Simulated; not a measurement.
# Si₁₆O: molecular dynamics (part 1 of 3)

Si₁₆O (defect cell, 17 atoms in the cell), computed with DFT PBEsol, scalar-relativistic, plane waves, PAW, PAW set soft_1, spin-polarised.

It belongs to a series of runs on one base structure; here: dynamics from the last frame of the run before.

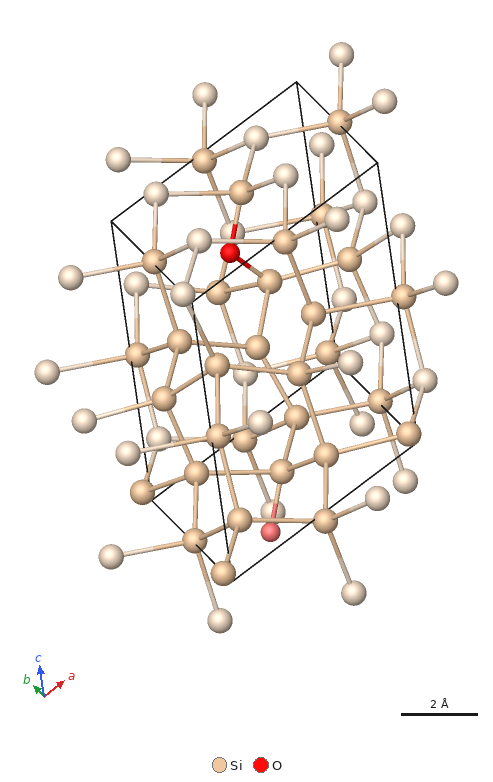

**Figure 1.** The starting structure (ball-and-stick view of the cell of the calculation, seen slightly off an axis; neighbours outside the cell are drawn fainter).

**The input**
```yaml
accuracy: low
crystal:
  lattice:
    - [0.0, 5.43, 5.43]
    - [5.43, 0.0, 5.43]
    - [5.43, 5.43, 0.0]
  atoms:
    - { symbol: Si, position: [-0.05275953, -0.04092453, 0.06692192] }
    - { symbol: Si, position: [0.10950655, 0.09350895, 0.13846743] }
    - { symbol: Si, position: [0.0360098, 0.00814548, 0.50036749] }
    - { symbol: Si, position: [0.12176771, 0.13057561, 0.67562471] }
    - { symbol: Si, position: [0.00838775, 0.48677061, 0.00012845] }
    - { symbol: Si, position: [0.10044389, 0.59222102, 0.16482038] }
    - { symbol: Si, position: [-0.03792233, 0.49487017, 0.52933854] }
    - { symbol: Si, position: [0.12144742, 0.62458402, 0.61735782] }
    - { symbol: Si, position: [0.49359779, -0.00341246, -0.0295047] }
    - { symbol: Si, position: [0.59103333, 0.13652938, 0.11775819] }
    - { symbol: Si, position: [0.48542416, 0.0436739, 0.4892636] }
    - { symbol: Si, position: [0.63447366, 0.15592605, 0.59601469] }
    - { symbol: Si, position: [0.48113622, 0.4871173, 0.0116054] }
    - { symbol: Si, position: [0.63691221, 0.62332971, 0.08844766] }
    - { symbol: Si, position: [0.48293343, 0.58645578, 0.42677841] }
    - { symbol: Si, position: [0.62048315, 0.67883776, 0.56706614] }
    - { symbol: O, position: [0.42875281, 0.62104576, 0.78217892], spin: 1.0 }
magnetization:
  spin_polarized: true
basis:
  ecutwfc: 420.0
kpoints:
  mp_grid: { grid: [2, 2, 2] }
hamiltonian:
  xc: pbesol
  pseudopotentials: { kind: paw, paw: { folder: soft_1 } }
scf:
  occupations: { method: fermi_dirac, width: 0.05 }
  lower_state_search: "off"
md:
  timestep: 1
  n_steps: 110
  ensemble: nvt_nose_hoover
  temperature: 2100.0
  initial_velocities: maxwell_boltzmann
  seed: 329157
  nose_hoover: { tau: 100.0, chain_length: 3 }
```

Machine: 1 thread of Arm Neoverse V2, 24 GiB of memory available, shared host.

Launched with:
```bash
dft run input.yaml --threads 1 --pin off --max-ram 3072MiB --backend cpu --events-out ev --progress --plain --runs-dir out
```

**Output**
```
Warning: md: disabling space-group detection — thermal motion breaks the input geometry's symmetry, so no spatial operation reduces the k-mesh or symmetrises the density; time reversal is kept, so that k and −k are solved as one point where they differ and the mesh holds both, and exact exchange and, on two spinor components, a DFT+U term hold to it where the run has them: on two components no moment then forms, and a state that bears one, which a typed moment (crystal.atoms[].spin; refused beside efield: under a hybrid functional) reaches, can lie lower, under hf by electronvolts; crystal.symmetry.detect: false (a key that needs symmetry detection or time reversal refuses this as the deck is read) with time_reversal: false beside it drops time reversal too
Warning: [file] the record states the generating functional pbe (its physics header spells it `PBE`), which answers neither for hamiltonian.xc's functional nor for the pbesol family's — results may be inconsistent (PPs are generated against a specific XC)
Warning: [file] the record states the generating functional pbe (its physics header spells it `PBE`), which answers neither for hamiltonian.xc's functional nor for the pbesol family's — results may be inconsistent (PPs are generated against a specific XC)
Engine: dft, aarch64-unknown-linux-gnu
Pseudopotentials: kind: paw
Pseudopotential: Si, paw, valence charge 4, recommended cutoff 420 eV (normal), [file]
Pseudopotential: O, paw, valence charge 6, recommended cutoff 420 eV (normal), [file]
Functional definition: PBEsol
  exchange = pbesol_x
  correlation = pbesol_c
Crystal: 17 atoms, lattice volume = 320.206 Å³
Basis set: ecut = 420 eV, 6231 PW (Γ), exchange–correlation on 108×108×108 points (8 copies of the dense FFT grid, shifted against one another)
Bands: 53, of which v1, the nominal top of the filled ones, is band 35 counted from 1 (34 counted from 0)
Symmetry: 1 space group operations
k-points: 8
Non-local potential: Si, projectors of the file, l = 0: 2, l = 1: 2, l = 2: 1
Non-local potential: O, projectors of the file, l = 0: 2, l = 1: 2, l = 2: 1
PAW form: soft (Blöchl's): semilocal exchange-correlation on the pseudo side does not see the compensation charge
PAW frozen core: Si, regenerated for the run's functional, and the local potential with it (the file was generated under x = pbe(κ = 0.804, μ = 0.2195149727645171), c = pbe(β = 0.06672455060314922))
PAW frozen core: O, regenerated for the run's functional, and the local potential with it (the file was generated under x = pbe(κ = 0.804, μ = 0.2195149727645171), c = pbe(β = 0.06672455060314922))
PAW one-centre angular grid: Si, 110 points (default); XC on 64 Gauss nodes
PAW one-centre angular grid: O, 110 points (default); XC on 64 Gauss nodes
Initial density: superposition of atomic densities (chi_scale 0.1, normalization cell, long waves kept (reshape's long-wave potential 0.45 eV rms))
Starting moments: Σ|m| = 1 μB on 1 of 17 sites
Initial wavefunctions: pseudopotential atomic-orbital guess
Functional: x = pbesol(κ = 0.804, μ = 0.12345679012345678), c = pbesol(β = 0.046)
SCF iter   1: F=—  HF=-10505.974586 eV  |F-HF|=—  |Δ(HF+E_count)|=         —  Δρ=4.01e-2 (↑4.01e-2 ↓2.71e-2)  dr2=2.24e1  dr2_m=3.49e-1  M=0.307 μB ∫|m|=0.540 μB  β_m=0.30  ethr=3.10e-3  ⟨swp⟩=8.9  Hψ=4978  notcnv=0  defer=42
preconditioner: auto → Kerker (q_TF=auto, 2.118 Å⁻¹)  [metal: Δε(μ)=0.104 eV  Ē_g=8.131 eV  σ=0.050 eV  W_gap=0.42  n_scr=58 (ndim 8)  ℏωp=17.2 eV  f_vac=0.000  D(μ)=2.50/eV (n_scr^D=14)]
spin=Collinear: Kerker preconditioning applied to the charge; magnetization (m = ρ↑ − ρ↓) channel mixes plain (no charge-response kernel on spin).
SCF iter   2: F=—  HF=-10503.489872 eV  |F-HF|=—  |Δ(HF+E_count)|=    2.48e0  Δρ=2.31e-2 (↑2.31e-2 ↓2.17e-2)  dr2=8.03e0  dr2_m=3.60e-1  M=0.065 μB ∫|m|=0.278 μB  β_m=0.30  ethr=3.10e-3  ⟨swp⟩=3.2  Hψ=1790  notcnv=0  defer=127
SCF iter   3: F=—  HF=-10502.145014 eV  |F-HF|=—  |Δ(HF+E_count)|=    1.34e0  Δρ=1.50e-2 (↑1.38e-2 ↓1.50e-2)  dr2=3.03e0  dr2_m=2.29e-1  M=0.026 μB ∫|m|=0.196 μB  β_m=0.30  ethr=3.10e-3  ⟨swp⟩=3.4  Hψ=1306  notcnv=0  defer=131
SCF iter   4: F=—  HF=-10501.338105 eV  |F-HF|=—  |Δ(HF+E_count)|=   8.07e-1  Δρ=8.30e-3 (↑7.06e-3 ↓8.30e-3)  dr2=2.19e-1  dr2_m=1.39e-1  M=0.008 μB ∫|m|=0.143 μB  β_m=0.30  ethr=3.10e-3  ⟨swp⟩=3.6  Hψ=1580  notcnv=0  defer=144
SCF iter   5: F=—  HF=-10501.342342 eV  |F-HF|=—  |Δ(HF+E_count)|=   4.24e-3  Δρ=5.81e-3 (↑5.81e-3 ↓5.11e-3)  dr2=8.97e-2  dr2_m=7.97e-2  M=0.006 μB ∫|m|=0.112 μB  β_m=0.30  ethr=3.12e-4  ⟨swp⟩=2.1  Hψ=1103  notcnv=0  defer=146
SCF iter   6: F=—  HF=-10501.346663 eV  |F-HF|=—  |Δ(HF+E_count)|=   4.32e-3  Δρ=4.52e-3 (↑4.52e-3 ↓3.54e-3)  dr2=1.27e-2  dr2_m=4.65e-2  M=0.003 μB ∫|m|=0.087 μB  β_m=0.30  ethr=1.28e-4  ⟨swp⟩=2.9  Hψ=1213  notcnv=0  defer=146
SCF iter   7: F=—  HF=-10501.353373 eV  |F-HF|=—  |Δ(HF+E_count)|=   6.71e-3  Δρ=3.45e-3 (↑2.67e-3 ↓3.45e-3)  dr2=3.30e-3  dr2_m=2.71e-2  M=0.002 μB ∫|m|=0.068 μB  β_m=0.30  ethr=1.81e-5  ⟨swp⟩=2.1  Hψ=1339  notcnv=0  defer=146
SCF iter   8: F=—  HF=-10501.357946 eV  |F-HF|=—  |Δ(HF+E_count)|=   4.57e-3  Δρ=2.52e-3 (↑2.13e-3 ↓2.52e-3)  dr2=8.25e-4  dr2_m=1.58e-2  M=0.001 μB ∫|m|=0.054 μB  β_m=0.30  ethr=4.71e-6  ⟨swp⟩=2.2  Hψ=1344  notcnv=0  defer=146
Mixer restart at iter 8: flushing history
spin-set hold released at iteration 8 (site moments contracting): the magnetisation degrees of freedom join the quasi-Newton model from the next iteration; the mixer history was flushed
SCF iter   9: F=—  HF=-10501.360651 eV  |F-HF|=—  |Δ(HF+E_count)|=   2.70e-3  Δρ=1.84e-3 (↑1.71e-3 ↓1.84e-3)  dr2=3.07e-4  dr2_m=9.24e-3  M=0.001 μB ∫|m|=0.043 μB  β_m=0.65  ethr=1.18e-6  ⟨swp⟩=1.6  Hψ=963  notcnv=0  defer=146
SCF iter  10: F=—  HF=-10501.364635 eV  |F-HF|=—  |Δ(HF+E_count)|=   3.98e-3  Δρ=2.74e-4 (↑6.07e-5 ↓2.74e-4)  dr2=2.36e-4  dr2_m=4.34e-5  M=-0.000 μB ∫|m|=0.005 μB  β_m=0.58  ethr=4.38e-7  ⟨swp⟩=3.1  Hψ=1836  notcnv=0  defer=146
SCF iter  11: F=—  HF=-10501.364605 eV  |F-HF|=—  |Δ(HF+E_count)|=   2.98e-5  Δρ=5.48e-5 (↑5.48e-5 ↓4.94e-5)  dr2=7.51e-6  dr2_m=7.16e-6  M=-0.000 μB ∫|m|=0.002 μB  β_m=0.79  ethr=3.38e-7  ⟨swp⟩=2.2  Hψ=1255  notcnv=0  defer=144
SCF iter  12: F=—  HF=-10501.364593 eV  |F-HF|=—  |Δ(HF+E_count)|=   1.26e-5  Δρ=1.47e-5 (↑1.15e-5 ↓1.47e-5)  dr2=1.84e-6  dr2_m=3.36e-7  M=-0.000 μB ∫|m|=0.001 μB  β_m=0.90  ethr=1.07e-8  ⟨swp⟩=2.0  Hψ=1269  notcnv=0  defer=144
SCF iter  13: F=—  HF=-10501.364593 eV  |F-HF|=—  |Δ(HF+E_count)|=   8.48e-7  Δρ=2.95e-6 (↑2.88e-6 ↓2.95e-6)  dr2=2.79e-7  dr2_m=7.82e-9  M=0.000 μB ∫|m|=0.000 μB  β_m=0.95  ethr=2.63e-9  ⟨swp⟩=2.1  Hψ=1205  notcnv=0  defer=144
iter 14 did not close the SCF: its close was put off for a magnetic moment that had not settled (scf_convergence_deferred on its scf_iter line)
SCF iter  14: F=-10501.364593 eV  HF=-10501.364593 eV  |F-HF|=3.33e-9  |Δ(HF+E_count)|=   7.01e-9  Δρ=4.62e-7 (↑4.62e-7 ↓4.17e-7)  dr2=7.11e-9  dr2_m=1.10e-10  M=-0.000 μB ∫|m|=0.000 μB  β_m=0.97  ethr=1.43e-10  ⟨swp⟩=4.4  Hψ=2485  notcnv=0
SCF iter  15: F=-10501.364593 eV  HF=-10501.364593 eV  |F-HF|=2.20e-10  |Δ(HF+E_count)|=  4.31e-10  Δρ=1.71e-7 (↑1.71e-7 ↓1.66e-7)  dr2=8.10e-10  dr2_m=1.79e-11  M=0.000 μB ∫|m|=0.000 μB  ethr=1.02e-11  ⟨swp⟩=1.5  Hψ=2183  notcnv=0
WARN: the starting moments were not kept: the SCF closed with an absolute magnetisation of 6.5e-6 μB, where they sum to 1 μB in size (1 site). That is at most 0.1 of that sum. Measured as dr2_m measures the in/out step, that magnetisation stands 3.1e-12 eV from none, at or under the dr2_threshold of 1.0e-7 eV: it is no larger than a step whose dr2_m would equal this threshold. The system may hold no moment; this SCF shows only that its start led to no more than that. To try another start: raise the starting moments (crystal.atoms[].spin, magnetization.per_species, magnetization.initial_magnetization, or on a non-collinear deck that types none of these the spinor_matrix: blocks that start its atoms; where the total moment is fixed, keep their sum and leave initial_magnetization as it is; typed ones take the place of any that the run laid by itself, positive ones on a crystal's lanthanoids without a Hubbard term where scf.initial_density.shell_occupations: [] is typed) or, if the notice of its spin-set hold's release reads "site moments contracting" or "site moments show no strong build", lengthen the hold (scf.mixing.spin_hold: { on: { confirm: 4 } }). Each may lead to a state that holds a moment. A second SCF, from the converged charge density, with the starting moments and any scf.initial_density.shell_occupations laid on it anew, would have followed, and was not run: the deck does not ask for one (magnetization.retry_lost_moments is false, the default). To let it run, set magnetization.retry_lost_moments: true and run the deck again, where that key's refused combinations let it; where memory then withholds it, that run's warning says so.
SCF 1 converged in 15 iterations: F = -10501.364593 eV  dr2 = 8.10e-10
  greatest PAW one-centre occupation: 0.872 electrons in one spin orbital (limit 2), on the O atom at site 16 (counted from 0), in its partial waves of l = 0
md step     0: t =     0.00 fs  T =  2100.0 K  F+E_penalty+E_count = -10501.36459336 eV  E_kin = 4.343136 eV  conserved = -10497.02145740 eV  (15 SCF iters)
Initial density: handed on by an earlier stage of this run
Starting moments: Σ|m| = 1 μB on 1 of 17 sites; this step starts from the density that it was given
Initial wavefunctions: those handed on with the density
iter 1 solved again at ethr=7.47e-6 eV; its pass at ethr=3.10e-3 eV (dr2=5.23e-3 eV) is discarded
SCF iter   1: F=—  HF=-10501.364560 eV  |F-HF|=—  |Δ(HF+E_count)|=         —  Δρ=7.36e-4 (↑7.36e-4 ↓7.34e-4)  dr2=6.97e-3  dr2_m=3.05e-4  M=0.000 μB ∫|m|=0.003 μB  β_m=0.30  ethr=7.47e-6  ⟨swp⟩=4.0  Hψ=4816  notcnv=0
preconditioner: auto → Resta (q_TF=auto, 2.118 Å⁻¹)  ε∞=5.5  [insulator: Δε(μ)=0.200 eV  Ē_g=8.043 eV  σ=0.050 eV  W_gap=0.75  n_scr=58 (ndim 8)  ℏωp=17.1 eV  f_vac=0.000  D(μ)=1.48/eV (n_scr^D=0)  ε∞_Penn≈5.5]
spin=Collinear: Resta preconditioning applied to the charge; magnetization (m = ρ↑ − ρ↓) channel mixes plain (no charge-response kernel on spin).
SCF iter   2: F=—  HF=-10501.363561 eV  |F-HF|=—  |Δ(HF+E_count)|=   1.00e-3  Δρ=5.15e-4 (↑5.15e-4 ↓5.12e-4)  dr2=3.03e-3  dr2_m=1.65e-4  M=0.000 μB ∫|m|=0.002 μB  β_m=0.60  ethr=7.47e-6  ⟨swp⟩=1.0  Hψ=848  notcnv=0
SCF iter   3: F=—  HF=-10501.362949 eV  |F-HF|=—  |Δ(HF+E_count)|=   6.12e-4  Δρ=1.04e-4 (↑1.04e-4 ↓1.04e-4)  dr2=1.08e-4  dr2_m=4.28e-6  M=0.000 μB ∫|m|=0.000 μB  β_m=0.59  ethr=4.33e-6  ⟨swp⟩=2.9  Hψ=1303  notcnv=0
[...]
the starting moments were not kept: the SCF closed with an absolute magnetisation of 2.5e-6 μB, where they sum to 1 μB in size (1 site). That is at most 0.1 of that sum. Measured as dr2_m measures the in/out step, that magnetisation stands 4.4e-13 eV from none, at or under the dr2_threshold of 1.0e-7 eV: it is no larger than a step whose dr2_m would equal this threshold.
md step     1: t =     1.00 fs  T =  2099.2 K  F+E_penalty+E_count = -10501.36289140 eV  E_kin = 4.341453 eV  conserved = -10497.02143849 eV  (7 SCF iters)
[... from here on the SCF iterations and repeated set-up lines of each step are left out, up to the last step ...]
md step     2: t =     2.00 fs  T =  2085.0 K  F+E_penalty+E_count = -10501.33350081 eV  E_kin = 4.312125 eV  conserved = -10497.02137673 eV  (7 SCF iters)
md step     3: t =     3.00 fs  T =  2057.8 K  F+E_penalty+E_count = -10501.27715514 eV  E_kin = 4.255900 eV  conserved = -10497.02126401 eV  (7 SCF iters)
md step     4: t =     4.00 fs  T =  2018.4 K  F+E_penalty+E_count = -10501.19542263 eV  E_kin = 4.174364 eV  conserved = -10497.02109230 eV  (7 SCF iters)
md step     5: t =     5.00 fs  T =  1968.0 K  F+E_penalty+E_count = -10501.09082847 eV  E_kin = 4.070064 eV  conserved = -10497.02085618 eV  (7 SCF iters)
md step     6: t =     6.00 fs  T =  1908.3 K  F+E_penalty+E_count = -10500.96692828 eV  E_kin = 3.946568 eV  conserved = -10497.02055817 eV  (7 SCF iters)
md step     7: t =     7.00 fs  T =  1841.5 K  F+E_penalty+E_count = -10500.82827321 eV  E_kin = 3.808434 eV  conserved = -10497.02021109 eV  (7 SCF iters)
```

The PBEsol dynamics run behind this (17 atoms in its input) took 21 min of wall time on one thread of Arm Neoverse V2. The machine was shared, and the program was a development build.
